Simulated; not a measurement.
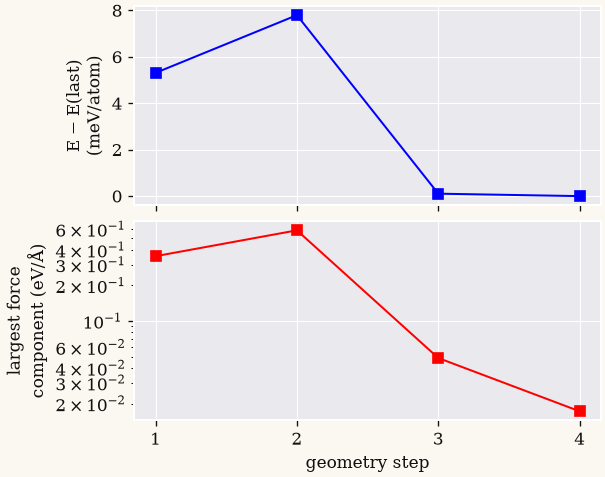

History of a geometry optimisation. Only the atoms move.

```
crystal:
  lattice:
    - [4.4515879964, 0.0, 0.0]
    - [0.0, 4.4515879964, 0.0]
    - [0.0, 0.0, 24.4432441779]
  atoms:
    - { symbol: Ac, position: [0.0, 0.0, 0.3068332479] }
    - { symbol: P, position: [0.5, 0.5, 0.3068332479] }
    - { symbol: Ac, position: [0.5, 0.5, 0.4356110826] }
    - { symbol: P, position: [0.0, 0.0, 0.4356110826] }
    - { symbol: Ac, position: [0.0, 0.0, 0.5643889174] }
    - { symbol: P, position: [0.5, 0.5, 0.5643889174] }
    - { symbol: Ac, position: [0.5, 0.5, 0.6931667521] }
    - { symbol: P, position: [0.0, 0.0, 0.6931667521] }
basis:
  ecutwfc: 600
  ecutrho_ratio: 5
kpoints:
  mp_grid: { grid: [8, 8, 1] }
hamiltonian:
  xc: pbe
scf:
  occupations: { method: gaussian, width: 0.05 }
output:
  forces: true
  eigenvalues: true
  write_density: true
  write_potential: true
  elf: true
  volumetric_format: npy
relax:
  adjacent_minimum: "off"
  f_tol: 0.02
  max_steps: 60
efield:
  axis: 3
  dipole_correction: true
  ramp_width: 0.04
```

Launched with:
```bash
dft run input.yaml --threads 2 --pin off --max-ram 4096MiB --backend cpu --events-out ev --progress --plain --runs-dir out
```

How did the optimisation end?

The optimisation met its thresholds at geometry 4, counting the start as the first. The energy fell by about 5.3 meV/atom from the first step to the last. Step 2 went uphill and was rejected by the line search. The largest force component goes from about 0.35 eV/Å at the start to 0.017 eV/Å at the end, with a peak of 0.59 eV/Å at step 2.

Time and hardware: the PBE relaxation behind this (8 atoms in its input) took 3.3 min (wall time) on 2 threads of Intel Xeon Platinum 8375C (Ice Lake). The host was shared, and the program was a development build.
